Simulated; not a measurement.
**Geometry relaxation of GaPH6O2 (part 1 of 2)**

- system: GaPH6O2
- method: RKS BHLYP-D4/def2-SVP

The input holds or restrains some coordinates. It belongs to a series of runs on one base structure; here: pulled along the bonds that form and break, towards end B. Figures and captions count atoms from 1; the log counts them from 0 in places.

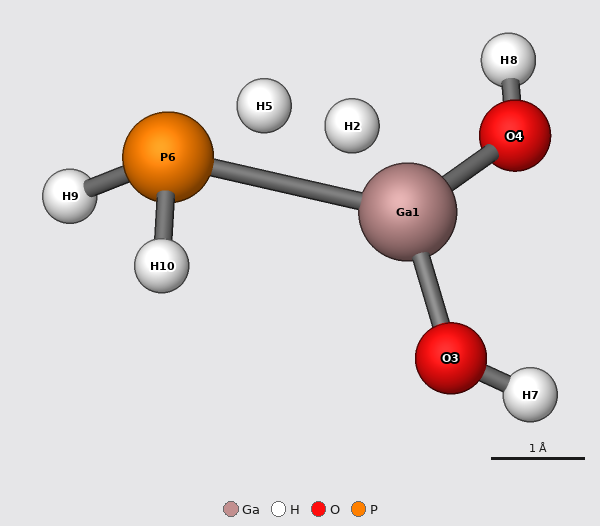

The starting structure (ball-and-stick view, seen at a tilt; atoms are numbered from 1 in the order of the input). Sticks mark near contacts. Bond lengths as drawn: Ga–O 1.75 to 1.76 Å, Ga–P 2.67 Å, H–O 0.95 to 0.96 Å and H–P 1.39 to 1.41 Å.

## Input
```yaml
crystal:
  periodic: [false, false, false]
  atoms:
    - { symbol: Ga, position_ang: [-0.4895, 0.5678, -0.0914] }
    - { symbol: H, position_ang: [1.4505, 0.6422, 0.4744] }
    - { symbol: O, position_ang: [-0.4059, 1.0111, -1.7849] }
    - { symbol: O, position_ang: [-1.6633, 1.4341, 0.8848] }
    - { symbol: H, position_ang: [1.7737, -0.2403, 0.739] }
    - { symbol: P, position_ang: [0.7262, -1.7227, 0.548] }
    - { symbol: H, position_ang: [-0.9139, 1.7218, -2.1729] }
    - { symbol: H, position_ang: [-1.9339, 1.3067, 1.7895] }
    - { symbol: H, position_ang: [0.2389, -3.0335, 0.3685] }
    - { symbol: H, position_ang: [1.2173, -1.6872, -0.7552] }
basis:
  gaussian: { orbitals: def2-SVP }
hamiltonian:
  xc: { name: BHLYP }
  dispersion: d4
relax:
  f_tol: 0.15
  max_steps: 25
  restrain:
    - { distance: [0, 5], at: 2.29, k: 30.0 }
    - { distance: [4, 1], at: 0.62, k: 30.0 }
    - { distance: [0, 1], at: 2.83, k: 30.0 }
    - { distance: [4, 5], at: 2.68, k: 30.0 }
output:
  orbitals: {}
```

Run on 2 threads of Intel Xeon (Granite Rapids), 16 GiB of memory available, shared host.

Launched with:
```bash
dft run input.yaml --threads 2 --pin off --max-ram 3072MiB --backend cpu --events-out ev --progress --plain --runs-dir out
```

## Log
```
The last accepted step is kept in [file] (removed where the run ends without a failure and the disk answers)
Engine: dft, x86_64-unknown-linux-gnu
Functional definition: BHLYP
  parameter a = 0.5
  exchange = (1 - a)*b88_x + a*exact_x
  correlation = lyp_c
1116 factors; integrals over basis functions are off by at most 4.7e-4 eV
mean field evaluation 1: about -65834.2019 eV, gradient 6.5e1 eV
mean field evaluation 2: about -65827.2216 eV, gradient 8.9e1 eV
mean field evaluation 4: about -65841.6908 eV, gradient 1.9e0 eV
mean field evaluation 8: about -65841.7014 eV, gradient 4.9e-2 eV
mean field evaluation 16: about -65841.7015 eV, gradient 3.6e-5 eV
mean field -65841.70145686 eV, -2419.6378994315 hartree, gradient 3.6e-5 eV, S^2 0.000000; 0 other end points of the search recorded, 0 dependent functions left out
the calculation of the forces begins
reference -65841.70162922 eV, -2419.6379057656 hartree; 34, 34 occupied and 74, 74 virtual orbitals, 1116 factors
relax step   1: F+E_penalty+E_count = -65841.99247198 eV  Δ(F+E_penalty+E_count) = +0.000e0 eV  max|allowed force component| = 2.469e0 eV/Å  E_restraint = 24.82924338 eV  max|allowed force component, restraints' pulls added| = 3.296e1 eV/Å  Δτ_max = 0.0000 Å  (26 SCF iters, accepted)
  distance Ga 0 - P 5 = 2.6708 Å
  distance H 4 - H 1 = 0.9764 Å
  distance Ga 0 - H 1 = 2.0222 Å
  distance H 4 - P 5 = 1.8252 Å
these checks for a lower state are left out or cut short: starts, cluster_reference, orbital_swaps, neighbouring_geometries, increment
1116 factors; integrals over basis functions are off by at most 3.1e-4 eV
mean field -65842.38992761 eV, -2419.6632002648 hartree, gradient 3.1e-5 eV, S^2 0.000000; 0 other end points of the search recorded, 0 dependent functions left out
[... from here on the field's lines of each further geometry are left out, up to the last ...]
relax step   2: F+E_penalty+E_count = -65842.66187312 eV  Δ(F+E_penalty+E_count) = -6.694e-1 eV  max|allowed force component| = 1.993e0 eV/Å  E_restraint = 10.24052644 eV  max|allowed force component, restraints' pulls added| = 1.666e1 eV/Å  Δτ_max = 0.1948 Å  (31 SCF iters, accepted)
relax step   3: F+E_penalty+E_count = -65842.71632504 eV  Δ(F+E_penalty+E_count) = -5.445e-2 eV  max|allowed force component| = 4.526e0 eV/Å  E_restraint = 2.29154214 eV  max|allowed force component, restraints' pulls added| = 6.294e0 eV/Å  Δτ_max = 0.1948 Å  (31 SCF iters, accepted)
relax step   4: F+E_penalty+E_count = -65843.15470310 eV  Δ(F+E_penalty+E_count) = -4.384e-1 eV  max|allowed force component| = 3.168e0 eV/Å  E_restraint = 0.11383290 eV  max|allowed force component, restraints' pulls added| = 1.754e0 eV/Å  Δτ_max = 0.1943 Å  (29 SCF iters, accepted)
relax step   5: F+E_penalty+E_count = -65843.57383640 eV  Δ(F+E_penalty+E_count) = -4.191e-1 eV  max|allowed force component| = 2.002e0 eV/Å  E_restraint = 0.11899034 eV  max|allowed force component, restraints' pulls added| = 9.240e-1 eV/Å  Δτ_max = 0.2000 Å  (29 SCF iters, accepted)
relax step   6: F+E_penalty+E_count = -65843.78877421 eV  Δ(F+E_penalty+E_count) = -2.149e-1 eV  max|allowed force component| = 1.630e0 eV/Å  E_restraint = 0.10846791 eV  max|allowed force component, restraints' pulls added| = 1.157e0 eV/Å  Δτ_max = 0.1995 Å  (29 SCF iters, accepted)
relax step   7: F+E_penalty+E_count = -65843.91841358 eV  Δ(F+E_penalty+E_count) = -1.296e-1 eV  max|allowed force component| = 1.788e0 eV/Å  E_restraint = 0.10235362 eV  max|allowed force component, restraints' pulls added| = 3.535e-1 eV/Å  Δτ_max = 0.1990 Å  (29 SCF iters, accepted)
relax step   8: F+E_penalty+E_count = -65843.94410802 eV  Δ(F+E_penalty+E_count) = -2.569e-2 eV  max|allowed force component| = 1.750e0 eV/Å  E_restraint = 0.10072484 eV  max|allowed force component, restraints' pulls added| = 3.347e-1 eV/Å  Δτ_max = 0.1999 Å  (29 SCF iters, accepted)
relax step   9: F+E_penalty+E_count = -65843.95737268 eV  Δ(F+E_penalty+E_count) = -1.326e-2 eV  max|allowed force component| = 1.672e0 eV/Å  E_restraint = 0.09859217 eV  max|allowed force component, restraints' pulls added| = 1.925e-1 eV/Å  Δτ_max = 0.1999 Å  (28 SCF iters, accepted)
relax step  10: F+E_penalty+E_count = -65843.95694871 eV  Δ(F+E_penalty+E_count) = +4.240e-4 eV  max|allowed force component| = 1.806e0 eV/Å  E_restraint = 0.09367495 eV  max|allowed force component, restraints' pulls added| = 3.007e-1 eV/Å  Δτ_max = 0.1032 Å  (29 SCF iters, accepted)
the calculation of the forces begins
reference -65843.68953859 eV, -2419.7109600876 hartree; 34, 34 occupied and 74, 74 virtual orbitals, 1116 factors
relax step  11: F+E_penalty+E_count = -65843.96947432 eV  Δ(F+E_penalty+E_count) = -1.253e-2 eV  max|allowed force component| = 1.618e0 eV/Å  E_restraint = 0.10201900 eV  max|allowed force component, restraints' pulls added| = 1.439e-1 eV/Å  Δτ_max = 0.0567 Å  (25 SCF iters, accepted)
  distance Ga 0 - P 5 = 2.2932 Å
  distance H 4 - H 1 = 0.7019 Å
  distance Ga 0 - H 1 = 2.8331 Å
  distance H 4 - P 5 = 2.6882 Å
1116 factors; integrals over basis functions are off by at most 2.7e-4 eV
mean field evaluation 96: about -65843.6894 eV, gradient 6.1e-4 eV
```

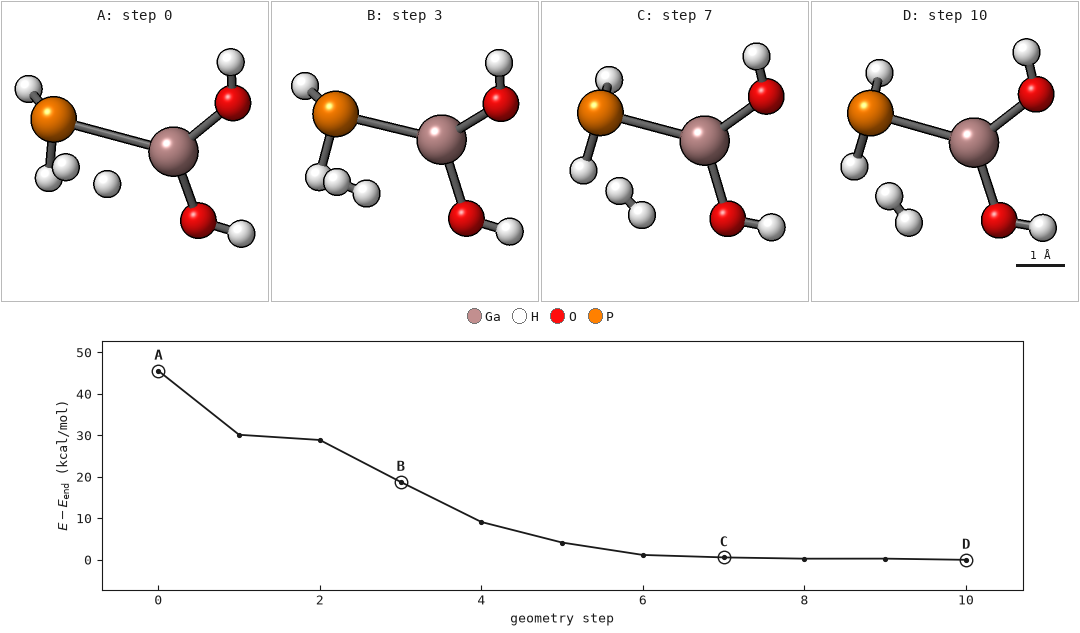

Frames of the restrained relaxation (ball-and-stick view, seen at a tilt) above the curves, on which the letters mark them (the first geometry is step 0 here and step 1 in the log).

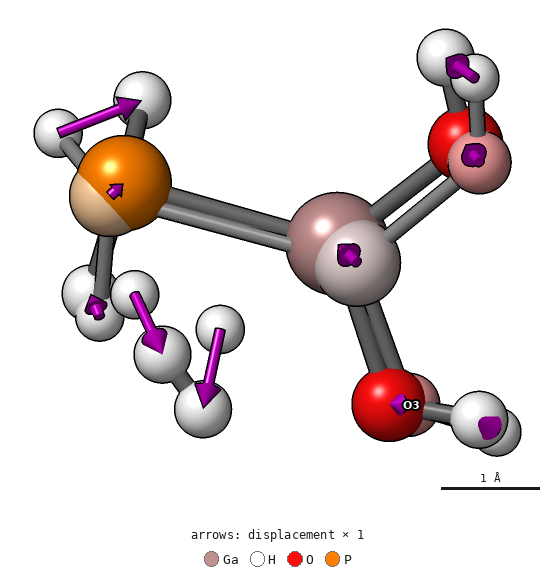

Start (faint) and end (solid) with the displacements as pink arrows, at true length (ball-and-stick view, seen at a tilt). The two geometries are laid on each other by the best rigid fit. The largest move after the best rigid fit is that of H9, 0.93 Å. By element the largest moves are H 0.93 Å, O 0.41 Å, Ga 0.40 Å, P 0.19 Å. Among the contacts that change: Ga1–P6 2.671 → 2.293 Å, H2–H5 0.976 → 0.702 Å, P6–H10 1.393 → 1.418 Å, Ga1–O4 1.755 → 1.777 Å. New bonds form: H2–H5 (0.98 → 0.70 Å). Among the angles that change: Ga1–P6–H9 127.6° → 95.1°, Ga1–O4–H8 130.7° → 118.3°, Ga1–O3–H7 123.7° → 114.5°. Over 10 geometry steps the energy falls by 45.6 kcal/mol. Largest force component: 2.5 eV/Å at the start, 1.6 eV/Å at the end. (Atoms are counted from 1 in the order of the input.)

```
mean field -65843.68936973 eV, -2419.7109538821 hartree, gradient 4.9e-5 eV, S^2 0.000000; 1 other end points of the search recorded, 0 dependent functions left out
the calculation of the forces begins
reference -65843.68953859 eV, -2419.7109600876 hartree; 34, 34 occupied and 74, 74 virtual orbitals, 1116 factors
Total energy: -65843.96964318 eV, -2419.7212537414 hartree
Atom 0 at    -0.577683     0.181019    -0.112861 Å, force    -0.064176     0.091185    -0.054552 eV/Å
Atom 1 at     2.131287     0.981145     0.105113 Å, force     0.076033     1.602919    -1.614869 eV/Å
Atom 2 at    -0.167825     0.982735    -1.639935 Å, force    -0.031686     0.005244     0.058465 eV/Å
Atom 3 at    -1.830711     1.052196     0.797046 Å, force     0.006233     0.026058    -0.053046 eV/Å
Atom 4 at     2.117149     0.489767     0.606184 Å, force     0.092037    -1.425560     1.617568 eV/Å
Atom 5 at     0.537714    -1.685449     0.615953 Å, force    -0.098522    -0.290886    -0.069658 eV/Å
Atom 6 at    -0.651605     1.789994    -1.805202 Å, force     0.020299    -0.029474    -0.016670 eV/Å
Atom 7 at    -2.082576     0.717877     1.651916 Å, force    -0.027562    -0.016083     0.054180 eV/Å
Atom 8 at    -0.564584    -2.565653     0.446786 Å, force     0.036394     0.025850     0.024470 eV/Å
Atom 9 at     1.088934    -1.943631    -0.665201 Å, force    -0.009050     0.010747     0.054111 eV/Å
Dipole moment:    -0.125891    -0.161728     0.215462 e Å
```

## Trajectory as extended XYZ (Å, eV, eV/Å), 11 frames, from step=1 to step=11
```
10
Properties=species:S:1:pos:R:3:forces:R:3 step=1 energy=-65841.99247
Ga   -0.4895    0.5678   -0.0914    0.3397  -1.8810   0.5669
H     1.4505    0.6422    0.4744    1.1474  -1.6305   0.5469
O    -0.4059    1.0111   -1.7849    0.1391   0.0607  -0.5447
O    -1.6633    1.4341    0.8848   -0.2740   0.4133   0.1457
H     1.7737   -0.2403    0.7390   -0.4024   2.4692  -0.2899
P     0.7262   -1.7227    0.5480   -1.2152   1.0390  -0.2445
H    -0.9139    1.7218   -2.1729    0.0015  -0.0808   0.2927
H    -1.9339    1.3067    1.7895    0.2608  -0.2118  -0.1188
H     0.2389   -3.0335    0.3685   -0.2821  -0.3482   0.1332
H     1.2173   -1.6872   -0.7552    0.2853   0.1701  -0.4876
```

Time and hardware: the BHLYP-D4/def2-SVP relaxation behind this (10 atoms in its input) took 19 s of wall time on 2 threads of Intel Xeon 6975P-C (Granite Rapids). The machine was shared with other jobs. The program was a development build.
